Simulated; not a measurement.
**Run report: CH₄Cl₂FIn, geometry relaxation (part 1 of 2)**

The run: geometry relaxation of CH₄Cl₂FIn. Method and program: RKS PBE/def2-SVP.

It belongs to a series of runs on one base structure; here: end point B relaxed. Figures and captions count atoms from 1; the log counts them from 0 in places.

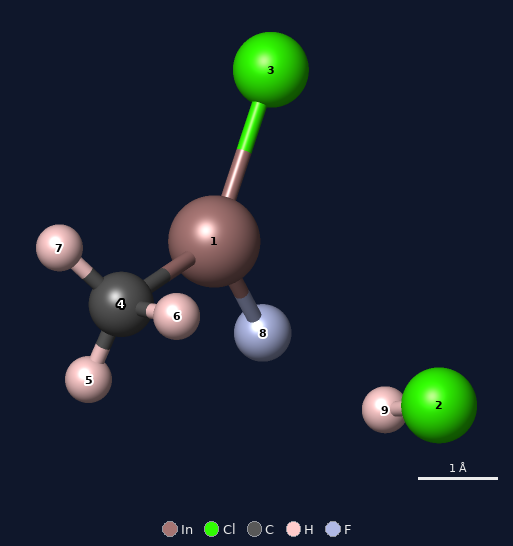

Figure 1. The structure as given in the input (ball-and-stick view, seen at a tilt; atoms are numbered from 1 in the order of the input). Sticks mark near contacts. Bond lengths as drawn: Cl–H 1.34 Å, Cl–In 2.36 Å, C–H 1.10 Å, C–In 2.14 Å and F–In 1.94 Å.

Input
```yaml
crystal:
  periodic: [false, false, false]
  atoms:
    - { symbol: In, position_ang: [0.164509, -0.580612, -0.650177] }
    - { symbol: Cl, position_ang: [-0.208619, -0.005155, 2.918878] }
    - { symbol: Cl, position_ang: [2.232701, 0.29342, -1.383548] }
    - { symbol: C, position_ang: [-1.864302, -0.053453, -1.097988] }
    - { symbol: H, position_ang: [-2.495178, -0.930989, -0.869222] }
    - { symbol: H, position_ang: [-2.095958, 0.790183, -0.42305] }
    - { symbol: H, position_ang: [-1.941083, 0.245747, -2.158222] }
    - { symbol: F, position_ang: [0.531013, -2.08986, 0.517389] }
    - { symbol: H, position_ang: [0.078216, -1.199881, 2.378941] }
basis:
  gaussian: { orbitals: def2-SVP }
hamiltonian:
  xc: pbe
relax:
  f_tol: 0.03
  max_steps: 50
output:
  orbitals: {}
```

Launched with:
```bash
dft run input.yaml --threads 4 --pin off --max-ram 5120MiB --backend cpu --events-out ev --progress --plain --runs-dir out
```

Log
```
The last accepted step is kept in [file] (removed where the run ends without a failure and the disk answers)
Engine: dft, aarch64-unknown-linux-gnu
Functional definition: PBE
  parameter kappa = 0.804
  parameter beta = 0.06672455060314922
  exchange = pbe_x(kappa = kappa, mu = beta*pi^2/3)
  correlation = pbe_c(beta = beta)
1244 factors; their error is unknown
mean field evaluation 1: about -34004.8439 eV, gradient 6.8e1 eV
mean field evaluation 2: about -33963.5663 eV, gradient 1.5e2 eV
mean field evaluation 4: about -34015.0431 eV, gradient 1.4e1 eV
mean field evaluation 8: about -34015.4719 eV, gradient 4.6e-2 eV
mean field evaluation 16: about -34015.4228 eV, gradient 1.1e-5 eV
mean field -34015.42280769 eV, -1250.0437317010 hartree, gradient 1.1e-5 eV, S^2 0.000000; 0 other end points of the search recorded, 0 dependent functions left out
the calculation of the forces begins
reference -34015.42285838 eV, -1250.0437335639 hartree; 37, 37 occupied and 73, 73 virtual orbitals, 1244 factors
relax step   1: F+E_penalty+E_count = -34015.42280769 eV  Δ(F+E_penalty+E_count) = +0.000e0 eV  max|allowed force component| = 1.046e0 eV/Å  Δτ_max = 0.0000 Å  (27 SCF iters, accepted)
these checks for a lower state are left out or cut short: starts, cluster_reference, orbital_swaps, neighbouring_geometries, increment
1244 factors; their error is unknown
mean field -34015.60082735 eV, -1250.0502738029 hartree, gradient 2.6e-5 eV, S^2 0.000000; 0 other end points of the search recorded, 0 dependent functions left out
[... from here on the field's lines of each further geometry are left out, up to the last ...]
relax step   2: F+E_penalty+E_count = -34015.60082735 eV  Δ(F+E_penalty+E_count) = -1.780e-1 eV  max|allowed force component| = 4.606e-1 eV/Å  Δτ_max = 0.1986 Å  (28 SCF iters, accepted)
relax step   3: F+E_penalty+E_count = -34015.71402919 eV  Δ(F+E_penalty+E_count) = -1.132e-1 eV  max|allowed force component| = 7.734e-1 eV/Å  Δτ_max = 0.1949 Å  (29 SCF iters, accepted)
relax step   4: F+E_penalty+E_count = -34015.78397251 eV  Δ(F+E_penalty+E_count) = -6.994e-2 eV  max|allowed force component| = 1.070e0 eV/Å  Δτ_max = 0.1948 Å  (29 SCF iters, accepted)
relax step   5: F+E_penalty+E_count = -34015.84853455 eV  Δ(F+E_penalty+E_count) = -6.456e-2 eV  max|allowed force component| = 8.520e-1 eV/Å  Δτ_max = 0.1922 Å  (29 SCF iters, accepted)
relax step   6: F+E_penalty+E_count = -34015.99905414 eV  Δ(F+E_penalty+E_count) = -1.505e-1 eV  max|allowed force component| = 9.405e-1 eV/Å  Δτ_max = 0.1918 Å  (34 SCF iters, accepted)
relax step   7: F+E_penalty+E_count = -34016.03005601 eV  Δ(F+E_penalty+E_count) = -3.100e-2 eV  max|allowed force component| = 2.510e0 eV/Å  Δτ_max = 0.1954 Å  (33 SCF iters, accepted)
relax step   8: F+E_penalty+E_count = -34016.14038465 eV  Δ(F+E_penalty+E_count) = -1.103e-1 eV  max|allowed force component| = 1.003e0 eV/Å  Δτ_max = 0.1917 Å  (33 SCF iters, accepted)
relax step   9: F+E_penalty+E_count = -34016.21835738 eV  Δ(F+E_penalty+E_count) = -7.797e-2 eV  max|allowed force component| = 6.591e-1 eV/Å  Δτ_max = 0.1999 Å  (35 SCF iters, accepted)
relax step  10: F+E_penalty+E_count = -34016.20640105 eV  Δ(F+E_penalty+E_count) = +1.196e-2 eV  max|allowed force component| = 7.277e-1 eV/Å  Δτ_max = 0.1955 Å  (34 SCF iters, rejected (line search))
relax step  11: F+E_penalty+E_count = -34016.26204571 eV  Δ(F+E_penalty+E_count) = -4.369e-2 eV  max|allowed force component| = 1.057e-1 eV/Å  Δτ_max = 0.0977 Å  (28 SCF iters, accepted)
relax step  12: F+E_penalty+E_count = -34016.26637750 eV  Δ(F+E_penalty+E_count) = -4.332e-3 eV  max|allowed force component| = 4.133e-2 eV/Å  Δτ_max = 0.0364 Å  (27 SCF iters, accepted)
the calculation of the forces begins
reference -34016.26711826 eV, -1250.0747595422 hartree; 37, 37 occupied and 73, 73 virtual orbitals, 1244 factors
relax step  13: F+E_penalty+E_count = -34016.26706773 eV  Δ(F+E_penalty+E_count) = -6.902e-4 eV  max|allowed force component| = 1.792e-2 eV/Å  Δτ_max = 0.0225 Å  (30 SCF iters, accepted)
```

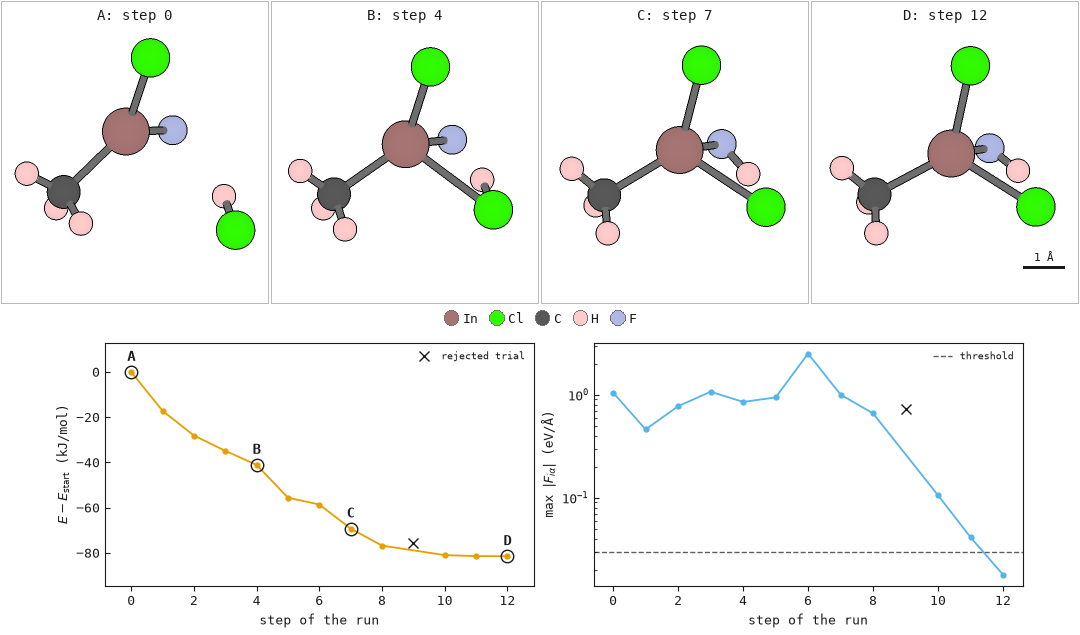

Figure 2. Frames of the relaxation (ball-and-stick view, seen at a tilt) above the curves, on which the letters mark them (the first geometry is step 0 here and step 1 in the log).

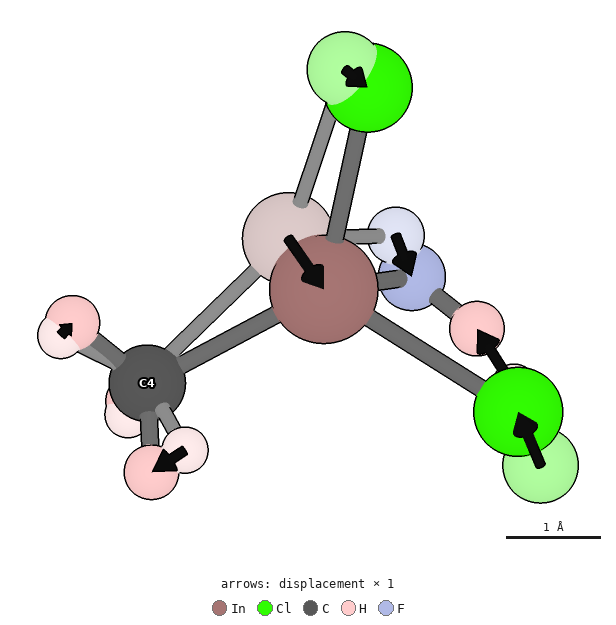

Figure 3. Start (faint) and end (solid) with the displacements as black arrows, at true length (ball-and-stick view, seen at a tilt). The two geometries are laid on each other by the best rigid fit. The largest move after the best rigid fit is that of H9, 0.80 Å. By element the largest moves are H 0.80 Å, In 0.78 Å, Cl 0.75 Å, F 0.53 Å, C 0.07 Å. Distances before and after: In1–Cl2 3.634 → 2.464 Å, F8–H9 2.112 → 0.982 Å, Cl2–H9 1.342 → 1.998 Å, In1–F8 1.943 → 2.406 Å. New bonds form: F8–H9 (2.11 → 0.98 Å), In1–Cl2 (3.63 → 2.46 Å). Bonds break: Cl2–H9 (1.34 → 2.00 Å). Among the angles that change: C4–In1–F8 119.7° → 105.9°, Cl3–In1–F8 108.0° → 101.3°, In1–C4–H6 105.0° → 108.4°. After 12 geometry steps the energy has fallen by 81.5 kJ/mol. The largest force component goes from 1 to 0.018 eV/Å. The line search rejected the trial step at point 9 (counted from 0) and went back. (Atoms are counted from 1 in the order of the input.)

```
1244 factors; their error is unknown
mean field -34016.26706773 eV, -1250.0747576853 hartree, gradient 1.4e-5 eV, S^2 0.000000; 1 other end points of the search recorded, 0 dependent functions left out
the calculation of the forces begins
reference -34016.26711826 eV, -1250.0747595422 hartree; 37, 37 occupied and 73, 73 virtual orbitals, 1244 factors
Total energy: -34016.26711826 eV, -1250.0747595422 hartree
Atom 0 at     0.037880    -0.045983    -0.105359 Å, force    -0.003171    -0.003125    -0.012612 eV/Å
Atom 1 at     0.207871     0.243197     2.336037 Å, force     0.002455    -0.000655     0.004744 eV/Å
Atom 2 at     2.182614     0.207082    -1.067791 Å, force    -0.004051    -0.000214     0.004611 eV/Å
Atom 3 at    -1.902886    -0.016208    -1.040780 Å, force     0.014974    -0.005474     0.005731 eV/Å
Atom 4 at    -2.365048    -1.009299    -0.888854 Å, force     0.001935    -0.002421    -0.000583 eV/Å
Atom 5 at    -2.512270     0.767013    -0.553691 Å, force     0.001884     0.002015    -0.000549 eV/Å
Atom 6 at    -1.780793     0.195142    -2.118369 Å, force    -0.008447     0.001354    -0.001045 eV/Å
Atom 7 at     0.238962    -2.208731     0.928475 Å, force    -0.004901     0.017919    -0.000168 eV/Å
Atom 8 at     0.294970    -1.662814     1.743333 Å, force    -0.000679    -0.009399    -0.000130 eV/Å
Dipole moment:    -0.639124    -0.055148    -0.197826 e Å
```

Trajectory as extended XYZ (Å, eV, eV/Å), 13 frames, from step=1 to step=13
```
9
Properties=species:S:1:pos:R:3:forces:R:3 step=1 energy=-34015.42281
In    0.1645   -0.5806   -0.6502   -0.1650   1.0233  -0.6162
Cl   -0.2086   -0.0052    2.9189    0.1779  -0.7999  -0.5247
Cl    2.2327    0.2934   -1.3835   -0.0079   0.0048  -0.0010
C    -1.8643   -0.0535   -1.0980    0.0908  -0.0040   0.0069
H    -2.4952   -0.9310   -0.8692   -0.0410   0.0328  -0.0185
H    -2.0960    0.7902   -0.4230   -0.1278   0.0325  -0.0376
H    -1.9411    0.2457   -2.1582   -0.0498   0.0228   0.0177
F     0.5310   -2.0899    0.5174    0.2032  -0.9939   1.0459
H     0.0782   -1.1999    2.3789   -0.0805   0.6815   0.1275
9
Properties=species:S:1:pos:R:3:forces:R:3 step=2 energy=-34015.60083
In    0.1595   -0.5624   -0.5574   -0.1433   0.4606  -0.0488
Cl   -0.2110   -0.0353    2.7226    0.0505  -0.0965  -0.1653
Cl    2.2215    0.2944   -1.3335   -0.0238  -0.0366   0.0381
C    -1.8641   -0.0398   -1.0766    0.0048  -0.0041   0.0217
H    -2.5006   -0.9176   -0.8640   -0.0258   0.0006  -0.0049
H    -2.1537    0.8116   -0.4311    0.0111  -0.0329  -0.0188
H    -1.9216    0.2449   -2.1425    0.0284  -0.0030   0.0001
F     0.5193   -2.1032    0.6587    0.0724  -0.3372   0.4240
H     0.1520   -1.2232    2.2569    0.0257   0.0491  -0.2462
9
Properties=species:S:1:pos:R:3:forces:R:3 step=3 energy=-34015.71403
In    0.1419   -0.5259   -0.4464   -0.1269   0.2962  -0.0324
Cl   -0.1674   -0.0577    2.5905   -0.1940   0.7734   0.1778
Cl    2.2039    0.2879   -1.2692   -0.0296  -0.0452   0.0781
C    -1.8682   -0.0430   -1.0589   -0.0325   0.0434   0.0554
H    -2.5187   -0.9151   -0.8634    0.0190  -0.0049   0.0089
H    -2.1791    0.8150   -0.4303   -0.0076  -0.0564  -0.0479
H    -1.8919    0.2353   -2.1292    0.0685  -0.0194   0.0396
F     0.5081   -2.1062    0.7768    0.0440  -0.2342   0.1279
H     0.1728   -1.2209    2.0632    0.2591  -0.7530  -0.4074
9
Properties=species:S:1:pos:R:3:forces:R:3 step=4 energy=-34015.78397
In    0.1127   -0.4957   -0.3555   -0.0935   0.2074  -0.1327
Cl   -0.1296   -0.0142    2.4045   -0.2271   1.0201   0.3976
Cl    2.1903    0.2737   -1.1684    0.0332  -0.0110   0.0385
C    -1.8806   -0.0390   -1.0262   -0.0119   0.0130  -0.0811
H    -2.5260   -0.9220   -0.8636    0.0140   0.0153  -0.0151
H    -2.2388    0.8176   -0.4212    0.0360  -0.0655  -0.0490
H    -1.8379    0.2323   -2.0997   -0.0426  -0.0247   0.0942
F     0.5020   -2.1535    0.8120   -0.0249  -0.0850   0.0983
H     0.2092   -1.2298    1.9510    0.3168  -1.0695  -0.3507
```

Run time: the PBE/def2-SVP relaxation behind this (9 atoms in its input) took 18 s on 4 threads of Arm Neoverse V1, with a peak memory of 0.17 GiB. The host was shared, and the program was a development build.
